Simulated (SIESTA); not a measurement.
## Rb2In: 7 runs along one coordinate

System: Rb2In (Fm-3m, 3 atoms in the cell).
Method: Kohn-Sham DFT of a periodic cell, PBEsol, PseudoDojo 0.4 standard, converted to PSML, no spin polarisation (SIESTA 5.4.2).

The 7 runs differ only in the geometry, by an even scaling of the cell at fixed fractional positions. The structure was built on a prototype by a generator; it need not be a known phase.

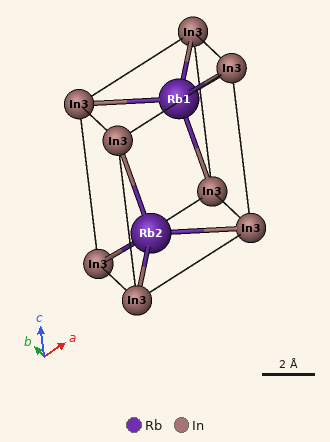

Figure 1. The structure of run 4 (ball-and-stick view of the reduced cell, seen slightly off an axis; atoms are numbered from 1 in the order of the input).

**Input of run 4**
```
SystemName                      Rb2In
SystemLabel                     Rb2In
NumberOfSpecies                 2
NumberOfAtoms                   3
%block ChemicalSpeciesLabel
  1  37 Rb
  2  49 In
%endblock ChemicalSpeciesLabel
%include structure.fdf

%block kgrid.MonkhorstPack
    4   0   0  0.0
    0   4   0  0.0
    0   0   4  0.0
%endblock kgrid.MonkhorstPack
XC.Functional                   GGA
XC.Authors                      PBEsol
PAO.BasisSize                   DZP
PAO.EnergyShift                 0.002 Ry
Mesh.Cutoff                     500 Ry
OccupationFunction              FD
ElectronicTemperature           0.05 eV
MaxSCFIterations                120
SCF.MustConverge                false
SCF.Mixer.Method                Pulay
SCF.Mixer.Weight                0.25
SCF.Mixer.History               8
SCF.DM.Tolerance                5.0e-05
SCF.H.Tolerance                 1.0e-03 eV
WriteForces                     true
Charge.Mulliken                 end
Charge.Hirshfeld                end
Charge.Voronoi                  end
Charge.Mulliken.Format          2
%block PAO.Basis
  Rb 4
  n=4 0 1
    4.334
  n=5 0 2
    9.500 0.000
  n=4 1 1
    5.328
  n=5 1 1
    9.500
  In 4
  n=5 0 2
    7.239 0.000
  n=5 1 2
    9.500 0.000
  n=4 2 1
    4.282
  n=5 2 1
    9.500
%endblock PAO.Basis
```

**File structure.fdf of run 4**
```
LatticeConstant                 1.0 Ang
%block LatticeVectors
     0.0004040000     4.6009010000     4.6009010000
     4.6009010000     0.0004040000     4.6009010000
     4.6009010000     4.6009010000     0.0004040000
%endblock LatticeVectors
AtomicCoordinatesFormat         Fractional
%block AtomicCoordinatesAndAtomicSpecies
     0.2499960000     0.2499960000     0.2499960000  1  Rb
     0.7500040000     0.7500040000     0.7500040000  1  Rb
     0.0000000000     0.0000000000     0.0000000000  2  In
%endblock AtomicCoordinatesAndAtomicSpecies
```

Command:
```bash
siesta Rb2In.fdf > Rb2In.out 2>&1
```

Lattice vectors (Å) and fractional positions of run 4:
```
   0.000404    4.600901    4.600901
   4.600901    0.000404    4.600901
   4.600901    4.600901    0.000404
Rb  0.249996  0.249996  0.249996
Rb  0.750004  0.750004  0.750004
In  0.000000  0.000000  0.000000
```

Run 3 has the same physical settings and fractional positions; its lattice vectors (Å) are:
```
   0.000401    4.570022    4.570022
   4.570022    0.000401    4.570022
   4.570022    4.570022    0.000401
```

**Results, with one run withheld**

```csv
run,volume per atom (Å³),"free energy per atom, from the lowest run given (meV)",pressure (GPa)
1,61.025,5.40,0.45
2,62.323,2.46,0.29
3,63.622,?,?
4,64.920,0.00,0.01
5,66.219,0.42,−0.10
6,67.517,1.96,−0.21
7,68.815,4.19,−0.32
```

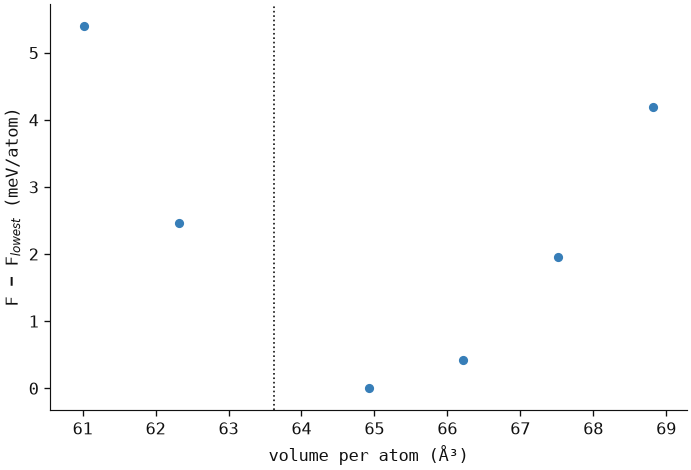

Figure 2. Free energy per atom of the runs given; the dotted line marks run 3.

Estimate the energy of run 3 from the others.

A cubic polynomial in V^(−2/3) (the Birch–Murnaghan form), fitted to the 6 runs given, misses them by at most 0.08 meV per atom. With x = V^(−2/3) − 0.06183 Å⁻², it reads F = 0.023828 − 18.898 x + 7.7857e+05 x² − 8.806e+06 x³ (meV per atom). At run 3 it gives 0.65 meV per atom, and the run itself gives 0.67. The slope of the fit gives a pressure −dF/dV of 0.15 GPa there, and the run prints 0.16 GPa. The fit has its minimum at 65.024 Å³ per atom, where V d²F/dV² gives 6.52 GPa: the bulk modulus at this level, since symmetry fixes the shape and the positions.

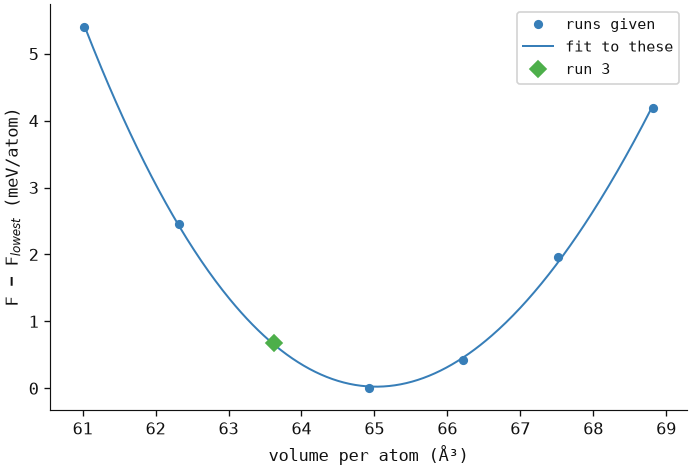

Figure 3. The fit and the withheld run.

**Some lines of the output (run 3)**
```
[...]
outcell: Cell volume (Ang**3)        :    190.8655
stepf: Fermi-Dirac step function
siesta: Etot    =     -3274.417122
siesta: FreeEng =     -3274.450105
        iscf     Eharris(eV)        E_KS(eV)     FreeEng(eV)     dDmax    Ef(eV) dHmax(eV)
siesta: E_KS(eV) =            -3274.4954
siesta: E_KS - E_eggbox =     -3274.4954
siesta: Etot    =     -3274.495365
siesta: FreeEng =     -3274.528430
siesta:         Fermi =      -3.262445
siesta: Cell volume =        190.865542 Ang**3
    Orbital volume contribution        =           5.686365 eV
```

Notes: With a small basis of atomic orbitals these values can differ much from converged plane-wave results.

Timing: 7 timed runs behind this (inputs of 3 atoms) needed 17 to 22 s of wall time each (median 19 s), on one thread of Arm Neoverse V2. The hosts were shared, so the times are rough.
